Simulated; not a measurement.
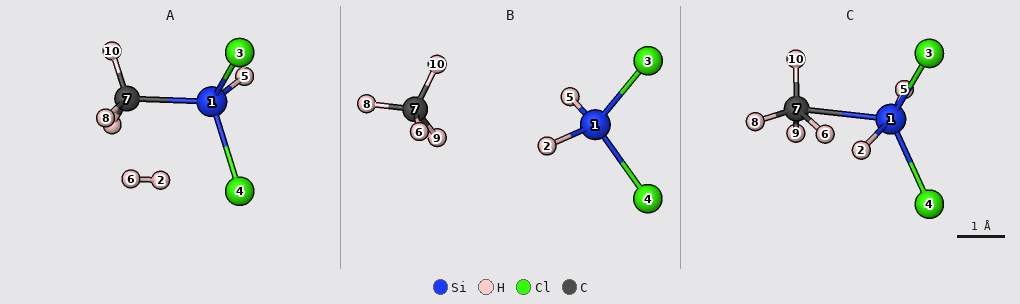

Three geometries of CH$_{6}$Cl$_{2}$Si: a saddle point and the two relaxed ends that it joins, in shuffled order. A ball-and-stick model, seen at a tilt. Sticks join atoms that are closer than about 1.2 times the sum of their covalent radii (a little more with hydrogen).

Stationary points at PBE0-D4/def2-TZVP, single-point energies with CCSD(T)/CBS (def2-TZVPP where no basis is named). The energies are electronic, without zero-point or thermal terms, and both ends are the relaxed geometries reached downhill from the saddle, with any fragments still in contact. CCSD(T)/CBS stands for a frozen-core estimate: MP2 correlation extrapolated from def2-TZVPP and def2-QZVPP, CCSD(T) minus MP2 from the smaller set.

Identify the saddle point and describe the reaction.

Frame C is the saddle point. Counted by bonded pieces, B holds CH₄ + SiH₂Cl₂ and A holds CH₄Cl₂Si + H₂. From B over the saddle to A, bonds form: Si1–C7 (3.99 → 2.11 → 1.85 Å), H2–H6 (2.86 → 1.11 → 0.75 Å). Bonds break: Si1–H2 (1.47 → 1.65 → 3.67 Å), H6–C7 (1.09 → 1.39 → 3.98 Å). The saddle has one imaginary mode, 1485i cm⁻¹. The end A keeps a soft imaginary mode of 28i cm⁻¹, so it isn't quite a minimum. With CCSD(T)/CBS the barrier is 3.24 eV from B and 3.11 eV from A, and A lies 0.12 eV above B.

Run times: 3 of the runs behind this (PBE0-D4/def2-TZVP vibrational analysis; inputs of 10 atoms) took 93 s to 1.8 min of wall time each, on 4 threads (processor not recorded). The program was a development build.
